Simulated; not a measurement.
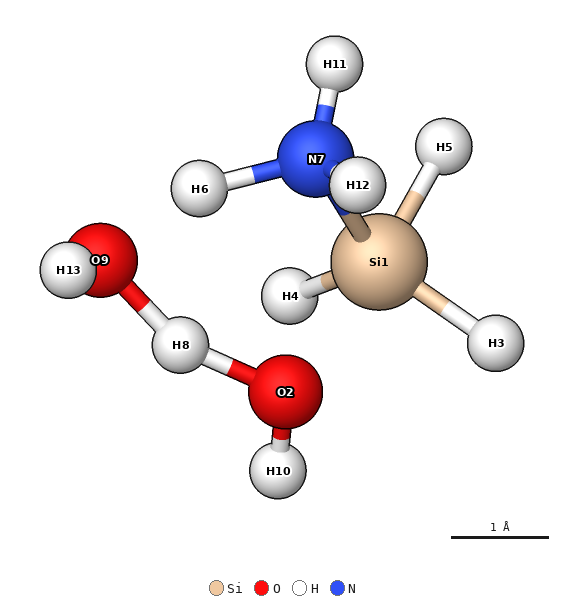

Figure 1. The input geometry (ball-and-stick view, seen at a tilt; atoms are numbered from 1 in the order of the input).

SiNH₉O₂: molecular dynamics (part 1 of 5)

The run: molecular dynamics of SiNH₉O₂. Method and program: RKS r2SCAN-D4/6-31G*.

It belongs to a series of runs on one base structure; here: dynamics from the highest image of the converged band. Figures and captions count atoms from 1; the log counts them from 0 in places.

### Output
```
Engine: dft, aarch64-unknown-linux-gnu
Functional definition: r2SCAN
  parameter k0 = 0.174
  parameter k1 = 0.065
  parameter a1 = 4.9479
  exchange = r2scan_x(k0 = k0, k1 = k1, a1 = a1)
  correlation = r2scan_c
1076 factors; their error is unknown
mean field evaluation 1: about -13593.9883 eV, gradient 7.4e1 eV
mean field evaluation 2: about -13580.5052 eV, gradient 1.1e2 eV
mean field evaluation 4: about -13603.6092 eV, gradient 4.4e0 eV
mean field evaluation 8: about -13603.6451 eV, gradient 1.4e-1 eV
mean field evaluation 16: about -13603.5825 eV, gradient 5.0e-5 eV
mean field -13603.58251548 eV, -499.9224366044 hartree, gradient 5.0e-5 eV, S^2 0.000000; 0 other end points of the search recorded, 0 dependent functions left out
the calculation of the forces begins
reference -13603.58252429 eV, -499.9224369282 hartree; 23, 23 occupied and 59, 59 virtual orbitals, 1076 factors
md step     0: t =     0.00 fs  T =   300.0 K  F+E_penalty+E_count = -13603.63815799 eV  E_kin = 0.426558 eV  conserved = -13603.21160000 eV  (26 SCF iters)
these checks for a lower state are left out or cut short: starts, cluster_reference, orbital_swaps, neighbouring_geometries, increment
1076 factors; their error is unknown
mean field -13603.56613455 eV, -499.9218346166 hartree, gradient 6.3e-6 eV, S^2 0.000000; 0 other end points of the search recorded, 0 dependent functions left out
the calculation of the forces begins
reference -13603.56614337 eV, -499.9218349405 hartree; 23, 23 occupied and 59, 59 virtual orbitals, 1076 factors
md step     1: t =     0.50 fs  T =   288.9 K  F+E_penalty+E_count = -13603.62177600 eV  E_kin = 0.410710 eV  conserved = -13603.21106638 eV  (30 SCF iters)
[... from here on the SCF iterations and repeated set-up lines of each step are left out, up to the last step ...]
md step     2: t =     1.00 fs  T =   260.3 K  F+E_penalty+E_count = -13603.58016399 eV  E_kin = 0.370040 eV  conserved = -13603.21012373 eV  (31 SCF iters)
md step     3: t =     1.50 fs  T =   223.9 K  F+E_penalty+E_count = -13603.52758942 eV  E_kin = 0.318424 eV  conserved = -13603.20916522 eV  (30 SCF iters)
md step     4: t =     2.00 fs  T =   190.3 K  F+E_penalty+E_count = -13603.47897563 eV  E_kin = 0.270519 eV  conserved = -13603.20845670 eV  (30 SCF iters)
md step     5: t =     2.50 fs  T =   166.9 K  F+E_penalty+E_count = -13603.44550345 eV  E_kin = 0.237364 eV  conserved = -13603.20813957 eV  (30 SCF iters)
md step     6: t =     3.00 fs  T =   157.5 K  F+E_penalty+E_count = -13603.43219568 eV  E_kin = 0.223939 eV  conserved = -13603.20825668 eV  (30 SCF iters)
md step     7: t =     3.50 fs  T =   160.6 K  F+E_penalty+E_count = -13603.43715904 eV  E_kin = 0.228390 eV  conserved = -13603.20876857 eV  (30 SCF iters)
md step     8: t =     4.00 fs  T =   170.7 K  F+E_penalty+E_count = -13603.45230734 eV  E_kin = 0.242772 eV  conserved = -13603.20953548 eV  (30 SCF iters)
md step     9: t =     4.50 fs  T =   179.7 K  F+E_penalty+E_count = -13603.46576843 eV  E_kin = 0.255477 eV  conserved = -13603.21029171 eV  (32 SCF iters)
md step    10: t =     5.00 fs  T =   179.8 K  F+E_penalty+E_count = -13603.46625318 eV  E_kin = 0.255595 eV  conserved = -13603.21065833 eV  (31 SCF iters)
md step    11: t =     5.50 fs  T =   167.8 K  F+E_penalty+E_count = -13603.44893687 eV  E_kin = 0.238643 eV  conserved = -13603.21029419 eV  (32 SCF iters)
md step    12: t =     6.00 fs  T =   148.5 K  F+E_penalty+E_count = -13603.42030835 eV  E_kin = 0.211084 eV  conserved = -13603.20922400 eV  (32 SCF iters)
md step    13: t =     6.50 fs  T =   133.0 K  F+E_penalty+E_count = -13603.39716198 eV  E_kin = 0.189073 eV  conserved = -13603.20808852 eV  (31 SCF iters)
md step    14: t =     7.00 fs  T =   132.8 K  F+E_penalty+E_count = -13603.39666666 eV  E_kin = 0.188862 eV  conserved = -13603.20780459 eV  (31 SCF iters)
md step    15: t =     7.50 fs  T =   150.7 K  F+E_penalty+E_count = -13603.42298690 eV  E_kin = 0.214299 eV  conserved = -13603.20868821 eV  (31 SCF iters)
md step    16: t =     8.00 fs  T =   177.7 K  F+E_penalty+E_count = -13603.46277772 eV  E_kin = 0.252684 eV  conserved = -13603.21009380 eV  (32 SCF iters)
md step    17: t =     8.50 fs  T =   199.3 K  F+E_penalty+E_count = -13603.49447387 eV  E_kin = 0.283384 eV  conserved = -13603.21108951 eV  (27 SCF iters)
md step    18: t =     9.00 fs  T =   204.6 K  F+E_penalty+E_count = -13603.50211983 eV  E_kin = 0.290882 eV  conserved = -13603.21123785 eV  (30 SCF iters)
md step    19: t =     9.50 fs  T =   191.2 K  F+E_penalty+E_count = -13603.48247882 eV  E_kin = 0.271796 eV  conserved = -13603.21068306 eV  (31 SCF iters)
md step    20: t =    10.00 fs  T =   164.3 K  F+E_penalty+E_count = -13603.44346711 eV  E_kin = 0.233662 eV  conserved = -13603.20980540 eV  (31 SCF iters)
md step    21: t =    10.50 fs  T =   133.3 K  F+E_penalty+E_count = -13603.39853779 eV  E_kin = 0.189593 eV  conserved = -13603.20894522 eV  (31 SCF iters)
md step    22: t =    11.00 fs  T =   107.5 K  F+E_penalty+E_count = -13603.36124194 eV  E_kin = 0.152916 eV  conserved = -13603.20832544 eV  (31 SCF iters)
md step    23: t =    11.50 fs  T =    93.8 K  F+E_penalty+E_count = -13603.34146517 eV  E_kin = 0.133392 eV  conserved = -13603.20807340 eV  (32 SCF iters)
md step    24: t =    12.00 fs  T =    94.9 K  F+E_penalty+E_count = -13603.34324650 eV  E_kin = 0.135003 eV  conserved = -13603.20824323 eV  (30 SCF iters)
md step    25: t =    12.50 fs  T =   109.1 K  F+E_penalty+E_count = -13603.36390780 eV  E_kin = 0.155099 eV  conserved = -13603.20880923 eV  (30 SCF iters)
md step    26: t =    13.00 fs  T =   130.1 K  F+E_penalty+E_count = -13603.39462313 eV  E_kin = 0.184997 eV  conserved = -13603.20962634 eV  (30 SCF iters)
md step    27: t =    13.50 fs  T =   149.5 K  F+E_penalty+E_count = -13603.42295532 eV  E_kin = 0.212561 eV  conserved = -13603.21039391 eV  (30 SCF iters)
md step    28: t =    14.00 fs  T =   159.7 K  F+E_penalty+E_count = -13603.43773866 eV  E_kin = 0.227043 eV  conserved = -13603.21069539 eV  (30 SCF iters)
md step    29: t =    14.50 fs  T =   158.4 K  F+E_penalty+E_count = -13603.43542051 eV  E_kin = 0.225209 eV  conserved = -13603.21021173 eV  (31 SCF iters)
md step    30: t =    15.00 fs  T =   151.4 K  F+E_penalty+E_count = -13603.42440518 eV  E_kin = 0.215310 eV  conserved = -13603.20909536 eV  (29 SCF iters)
md step    31: t =    15.50 fs  T =   150.5 K  F+E_penalty+E_count = -13603.42209737 eV  E_kin = 0.213975 eV  conserved = -13603.20812230 eV  (30 SCF iters)
md step    32: t =    16.00 fs  T =   165.3 K  F+E_penalty+E_count = -13603.44313927 eV  E_kin = 0.235002 eV  conserved = -13603.20813771 eV  (30 SCF iters)
md step    33: t =    16.50 fs  T =   195.5 K  F+E_penalty+E_count = -13603.48720908 eV  E_kin = 0.278030 eV  conserved = -13603.20917869 eV  (29 SCF iters)
md step    34: t =    17.00 fs  T =   230.8 K  F+E_penalty+E_count = -13603.53853958 eV  E_kin = 0.328110 eV  conserved = -13603.21042990 eV  (29 SCF iters)
md step    35: t =    17.50 fs  T =   257.9 K  F+E_penalty+E_count = -13603.57773410 eV  E_kin = 0.366648 eV  conserved = -13603.21108645 eV  (27 SCF iters)
md step    36: t =    18.00 fs  T =   269.4 K  F+E_penalty+E_count = -13603.59396520 eV  E_kin = 0.383002 eV  conserved = -13603.21096329 eV  (28 SCF iters)
md step    37: t =    18.50 fs  T =   265.9 K  F+E_penalty+E_count = -13603.58848523 eV  E_kin = 0.378128 eV  conserved = -13603.21035763 eV  (28 SCF iters)
md step    38: t =    19.00 fs  T =   253.9 K  F+E_penalty+E_count = -13603.57067582 eV  E_kin = 0.361017 eV  conserved = -13603.20965912 eV  (29 SCF iters)
md step    39: t =    19.50 fs  T =   241.2 K  F+E_penalty+E_count = -13603.55214703 eV  E_kin = 0.343016 eV  conserved = -13603.20913146 eV  (28 SCF iters)
md step    40: t =    20.00 fs  T =   234.5 K  F+E_penalty+E_count = -13603.54237227 eV  E_kin = 0.333471 eV  conserved = -13603.20890130 eV  (28 SCF iters)
md step    41: t =    20.50 fs  T =   237.2 K  F+E_penalty+E_count = -13603.54635028 eV  E_kin = 0.337327 eV  conserved = -13603.20902347 eV  (28 SCF iters)
md step    42: t =    21.00 fs  T =   249.0 K  F+E_penalty+E_count = -13603.56355308 eV  E_kin = 0.354056 eV  conserved = -13603.20949665 eV  (28 SCF iters)
md step    43: t =    21.50 fs  T =   265.7 K  F+E_penalty+E_count = -13603.58799440 eV  E_kin = 0.377803 eV  conserved = -13603.21019130 eV  (28 SCF iters)
md step    44: t =    22.00 fs  T =   281.0 K  F+E_penalty+E_count = -13603.61038204 eV  E_kin = 0.399593 eV  conserved = -13603.21078947 eV  (28 SCF iters)
md step    45: t =    22.50 fs  T =   289.8 K  F+E_penalty+E_count = -13603.62298693 eV  E_kin = 0.412075 eV  conserved = -13603.21091228 eV  (28 SCF iters)
md step    46: t =    23.00 fs  T =   291.7 K  F+E_penalty+E_count = -13603.62518955 eV  E_kin = 0.414771 eV  conserved = -13603.21041848 eV  (29 SCF iters)
md step    47: t =    23.50 fs  T =   292.5 K  F+E_penalty+E_count = -13603.62542729 eV  E_kin = 0.415852 eV  conserved = -13603.20957532 eV  (28 SCF iters)
md step    48: t =    24.00 fs  T =   301.1 K  F+E_penalty+E_count = -13603.63702480 eV  E_kin = 0.428077 eV  conserved = -13603.20894789 eV  (28 SCF iters)
md step    49: t =    24.50 fs  T =   323.8 K  F+E_penalty+E_count = -13603.66944085 eV  E_kin = 0.460334 eV  conserved = -13603.20910642 eV  (27 SCF iters)
md step    50: t =    25.00 fs  T =   358.3 K  F+E_penalty+E_count = -13603.71966331 eV  E_kin = 0.509489 eV  conserved = -13603.21017399 eV  (29 SCF iters)
md step    51: t =    25.50 fs  T =   393.2 K  F+E_penalty+E_count = -13603.77062005 eV  E_kin = 0.559067 eV  conserved = -13603.21155322 eV  (28 SCF iters)
md step    52: t =    26.00 fs  T =   413.4 K  F+E_penalty+E_count = -13603.80016790 eV  E_kin = 0.587801 eV  conserved = -13603.21236651 eV  (30 SCF iters)
md step    53: t =    26.50 fs  T =   409.4 K  F+E_penalty+E_count = -13603.79429912 eV  E_kin = 0.582122 eV  conserved = -13603.21217752 eV  (30 SCF iters)
md step    54: t =    27.00 fs  T =   381.9 K  F+E_penalty+E_count = -13603.75422942 eV  E_kin = 0.543059 eV  conserved = -13603.21117070 eV  (29 SCF iters)
md step    55: t =    27.50 fs  T =   340.7 K  F+E_penalty+E_count = -13603.69425430 eV  E_kin = 0.484430 eV  conserved = -13603.20982391 eV  (28 SCF iters)
md step    56: t =    28.00 fs  T =   299.7 K  F+E_penalty+E_count = -13603.63466962 eV  E_kin = 0.426084 eV  conserved = -13603.20858554 eV  (29 SCF iters)
md step    57: t =    28.50 fs  T =   272.1 K  F+E_penalty+E_count = -13603.59466089 eV  E_kin = 0.386908 eV  conserved = -13603.20775335 eV  (30 SCF iters)
md step    58: t =    29.00 fs  T =   267.1 K  F+E_penalty+E_count = -13603.58732375 eV  E_kin = 0.379839 eV  conserved = -13603.20748485 eV  (30 SCF iters)
md step    59: t =    29.50 fs  T =   287.7 K  F+E_penalty+E_count = -13603.61693649 eV  E_kin = 0.409108 eV  conserved = -13603.20782808 eV  (30 SCF iters)
md step    60: t =    30.00 fs  T =   330.1 K  F+E_penalty+E_count = -13603.67812670 eV  E_kin = 0.469399 eV  conserved = -13603.20872785 eV  (30 SCF iters)
md step    61: t =    30.50 fs  T =   384.6 K  F+E_penalty+E_count = -13603.75684899 eV  E_kin = 0.546842 eV  conserved = -13603.21000738 eV  (29 SCF iters)
md step    62: t =    31.00 fs  T =   437.5 K  F+E_penalty+E_count = -13603.83340990 eV  E_kin = 0.622064 eV  conserved = -13603.21134613 eV  (29 SCF iters)
md step    63: t =    31.50 fs  T =   475.0 K  F+E_penalty+E_count = -13603.88775448 eV  E_kin = 0.675453 eV  conserved = -13603.21230163 eV  (29 SCF iters)
md step    64: t =    32.00 fs  T =   488.1 K  F+E_penalty+E_count = -13603.90643635 eV  E_kin = 0.693973 eV  conserved = -13603.21246297 eV  (29 SCF iters)
md step    65: t =    32.50 fs  T =   476.1 K  F+E_penalty+E_count = -13603.88870266 eV  E_kin = 0.676943 eV  conserved = -13603.21176000 eV  (29 SCF iters)
md step    66: t =    33.00 fs  T =   447.6 K  F+E_penalty+E_count = -13603.84709422 eV  E_kin = 0.636407 eV  conserved = -13603.21068700 eV  (29 SCF iters)
md step    67: t =    33.50 fs  T =   414.9 K  F+E_penalty+E_count = -13603.79982023 eV  E_kin = 0.589871 eV  conserved = -13603.20994922 eV  (30 SCF iters)
md step    68: t =    34.00 fs  T =   387.3 K  F+E_penalty+E_count = -13603.76041889 eV  E_kin = 0.550748 eV  conserved = -13603.20967052 eV  (29 SCF iters)
md step    69: t =    34.50 fs  T =   369.9 K  F+E_penalty+E_count = -13603.73540067 eV  E_kin = 0.526001 eV  conserved = -13603.20939967 eV  (29 SCF iters)
md step    70: t =    35.00 fs  T =   366.0 K  F+E_penalty+E_count = -13603.72952738 eV  E_kin = 0.520393 eV  conserved = -13603.20913483 eV  (29 SCF iters)
md step    71: t =    35.50 fs  T =   377.1 K  F+E_penalty+E_count = -13603.74561749 eV  E_kin = 0.536142 eV  conserved = -13603.20947507 eV  (29 SCF iters)
md step    72: t =    36.00 fs  T =   398.6 K  F+E_penalty+E_count = -13603.77715863 eV  E_kin = 0.566711 eV  conserved = -13603.21044741 eV  (29 SCF iters)
md step    73: t =    36.50 fs  T =   420.0 K  F+E_penalty+E_count = -13603.80848759 eV  E_kin = 0.597250 eV  conserved = -13603.21123772 eV  (28 SCF iters)
md step    74: t =    37.00 fs  T =   432.5 K  F+E_penalty+E_count = -13603.82614607 eV  E_kin = 0.614905 eV  conserved = -13603.21124157 eV  (29 SCF iters)
md step    75: t =    37.50 fs  T =   434.1 K  F+E_penalty+E_count = -13603.82784440 eV  E_kin = 0.617232 eV  conserved = -13603.21061258 eV  (27 SCF iters)
md step    76: t =    38.00 fs  T =   429.8 K  F+E_penalty+E_count = -13603.82093714 eV  E_kin = 0.611066 eV  conserved = -13603.20987089 eV  (29 SCF iters)
md step    77: t =    38.50 fs  T =   426.0 K  F+E_penalty+E_count = -13603.81511173 eV  E_kin = 0.605684 eV  conserved = -13603.20942738 eV  (29 SCF iters)
md step    78: t =    39.00 fs  T =   426.7 K  F+E_penalty+E_count = -13603.81618061 eV  E_kin = 0.606754 eV  conserved = -13603.20942688 eV  (29 SCF iters)
md step    79: t =    39.50 fs  T =   431.8 K  F+E_penalty+E_count = -13603.82372976 eV  E_kin = 0.613951 eV  conserved = -13603.20977845 eV  (30 SCF iters)
md step    80: t =    40.00 fs  T =   437.6 K  F+E_penalty+E_count = -13603.83246023 eV  E_kin = 0.622244 eV  conserved = -13603.21021580 eV  (29 SCF iters)
md step    81: t =    40.50 fs  T =   440.2 K  F+E_penalty+E_count = -13603.83629002 eV  E_kin = 0.625908 eV  conserved = -13603.21038225 eV  (29 SCF iters)
md step    82: t =    41.00 fs  T =   438.6 K  F+E_penalty+E_count = -13603.83369711 eV  E_kin = 0.623675 eV  conserved = -13603.21002193 eV  (29 SCF iters)
md step    83: t =    41.50 fs  T =   437.4 K  F+E_penalty+E_count = -13603.83117327 eV  E_kin = 0.621885 eV  conserved = -13603.20928842 eV  (29 SCF iters)
md step    84: t =    42.00 fs  T =   444.2 K  F+E_penalty+E_count = -13603.84039566 eV  E_kin = 0.631534 eV  conserved = -13603.20886157 eV  (29 SCF iters)
md step    85: t =    42.50 fs  T =   463.2 K  F+E_penalty+E_count = -13603.86801488 eV  E_kin = 0.658546 eV  conserved = -13603.20946855 eV  (29 SCF iters)
md step    86: t =    43.00 fs  T =   488.3 K  F+E_penalty+E_count = -13603.90535410 eV  E_kin = 0.694257 eV  conserved = -13603.21109727 eV  (29 SCF iters)
md step    87: t =    43.50 fs  T =   503.7 K  F+E_penalty+E_count = -13603.92900654 eV  E_kin = 0.716152 eV  conserved = -13603.21285482 eV  (29 SCF iters)
md step    88: t =    44.00 fs  T =   492.8 K  F+E_penalty+E_count = -13603.91428958 eV  E_kin = 0.700690 eV  conserved = -13603.21359928 eV  (29 SCF iters)
md step    89: t =    44.50 fs  T =   450.2 K  F+E_penalty+E_count = -13603.85268282 eV  E_kin = 0.640147 eV  conserved = -13603.21253555 eV  (29 SCF iters)
md step    90: t =    45.00 fs  T =   389.4 K  F+E_penalty+E_count = -13603.76341986 eV  E_kin = 0.553635 eV  conserved = -13603.20978489 eV  (29 SCF iters)
md step    91: t =    45.50 fs  T =   339.8 K  F+E_penalty+E_count = -13603.69008507 eV  E_kin = 0.483134 eV  conserved = -13603.20695123 eV  (28 SCF iters)
md step    92: t =    46.00 fs  T =   330.0 K  F+E_penalty+E_count = -13603.67559576 eV  E_kin = 0.469264 eV  conserved = -13603.20633141 eV  (28 SCF iters)
md step    93: t =    46.50 fs  T =   366.3 K  F+E_penalty+E_count = -13603.72918701 eV  E_kin = 0.520761 eV  conserved = -13603.20842605 eV  (28 SCF iters)
md step    94: t =    47.00 fs  T =   427.7 K  F+E_penalty+E_count = -13603.81937672 eV  E_kin = 0.608086 eV  conserved = -13603.21129029 eV  (27 SCF iters)
md step    95: t =    47.50 fs  T =   484.0 K  F+E_penalty+E_count = -13603.90114366 eV  E_kin = 0.688154 eV  conserved = -13603.21298949 eV  (28 SCF iters)
md step    96: t =    48.00 fs  T =   514.5 K  F+E_penalty+E_count = -13603.94479323 eV  E_kin = 0.731575 eV  conserved = -13603.21321855 eV  (29 SCF iters)
md step    97: t =    48.50 fs  T =   513.5 K  F+E_penalty+E_count = -13603.94277972 eV  E_kin = 0.730166 eV  conserved = -13603.21261422 eV  (29 SCF iters)
md step    98: t =    49.00 fs  T =   485.4 K  F+E_penalty+E_count = -13603.90185843 eV  E_kin = 0.690156 eV  conserved = -13603.21170219 eV  (29 SCF iters)
md step    99: t =    49.50 fs  T =   439.4 K  F+E_penalty+E_count = -13603.83538545 eV  E_kin = 0.624788 eV  conserved = -13603.21059720 eV  (29 SCF iters)
md step   100: t =    50.00 fs  T =   388.0 K  F+E_penalty+E_count = -13603.76088782 eV  E_kin = 0.551615 eV  conserved = -13603.20927279 eV  (29 SCF iters)
md step   101: t =    50.50 fs  T =   345.6 K  F+E_penalty+E_count = -13603.69942601 eV  E_kin = 0.491448 eV  conserved = -13603.20797770 eV  (29 SCF iters)
md step   102: t =    51.00 fs  T =   326.1 K  F+E_penalty+E_count = -13603.67105641 eV  E_kin = 0.463725 eV  conserved = -13603.20733094 eV  (30 SCF iters)
md step   103: t =    51.50 fs  T =   335.9 K  F+E_penalty+E_count = -13603.68547851 eV  E_kin = 0.477649 eV  conserved = -13603.20782925 eV  (29 SCF iters)
md step   104: t =    52.00 fs  T =   369.8 K  F+E_penalty+E_count = -13603.73501027 eV  E_kin = 0.525740 eV  conserved = -13603.20927025 eV  (29 SCF iters)
md step   105: t =    52.50 fs  T =   412.7 K  F+E_penalty+E_count = -13603.79769365 eV  E_kin = 0.586769 eV  conserved = -13603.21092499 eV  (29 SCF iters)
md step   106: t =    53.00 fs  T =   447.3 K  F+E_penalty+E_count = -13603.84817750 eV  E_kin = 0.635964 eV  conserved = -13603.21221364 eV  (29 SCF iters)
md step   107: t =    53.50 fs  T =   460.0 K  F+E_penalty+E_count = -13603.86703373 eV  E_kin = 0.654079 eV  conserved = -13603.21295428 eV  (29 SCF iters)
md step   108: t =    54.00 fs  T =   444.3 K  F+E_penalty+E_count = -13603.84470932 eV  E_kin = 0.631753 eV  conserved = -13603.21295634 eV  (29 SCF iters)
md step   109: t =    54.50 fs  T =   403.3 K  F+E_penalty+E_count = -13603.78510702 eV  E_kin = 0.573410 eV  conserved = -13603.21169662 eV  (29 SCF iters)
```

The r2SCAN-D4/6-31G* dynamics run behind this (13 atoms in its input) took 6.1 min (wall time) on 2 threads of Arm Neoverse V2, with a peak memory of 0.14 GiB. Launch command: `dft run input.yaml --threads 2 --pin off --max-ram 3072MiB --backend cpu --events-out ev --progress --plain --runs-dir out`. The host was shared with other jobs. The program was a development build.
